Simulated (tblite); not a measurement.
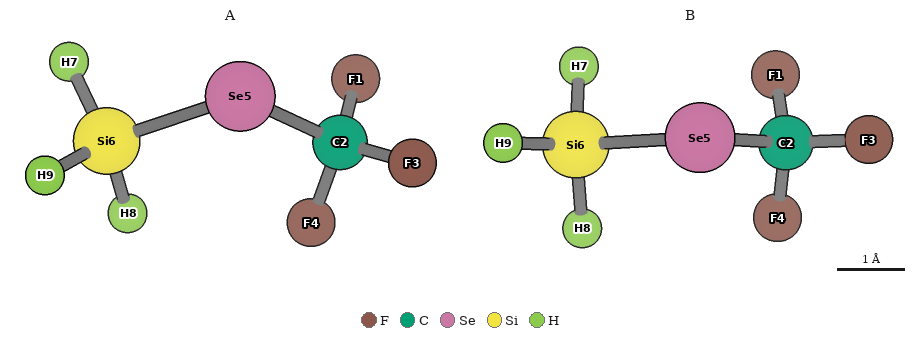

Two geometries of CH₃F₃SeSi, drawn at one scale. One is the start of a relaxation, the other its converged end. A ball-and-stick model, seen from a free direction.

These are results of GFN2-xTB geometry optimisation, gas phase in tblite, not measurements. 

> Which of the two is the end point?

Structure B is the relaxed one. After 84 geometry steps the energy has fallen by 10.6 kcal/mol. H7 moves most after the best rigid fit: 0.78 Å. By element the largest moves are H 0.78 Å, Se 0.77 Å, F 0.62 Å, C 0.21 Å, Si 0.15 Å. Near-neighbour distances that change, for instance: C2–F4 1.390 → 1.337 Å, Se5–Si6 2.283 → 2.316 Å, Si6–H7 1.484 → 1.460 Å, C2–F3 1.349 → 1.325 Å. Bond angles that change, for instance: C2–Se5–Si6 111.5° → 94.7°, Se5–Si6–H9 112.5° → 101.8°, F1–C2–Se5 105.0° → 111.9°. Among other motions, groups turn about Se5–Si6 by about 45°, C2–Se5 by about 30°.

Cost: the GFN2-xTB geometry optimisation behind this (9 atoms in its input) took 0.33 s on one thread of AMD EPYC 9R45, with a peak memory of 0.18 GiB. The host was shared with other jobs, which can slow a run.
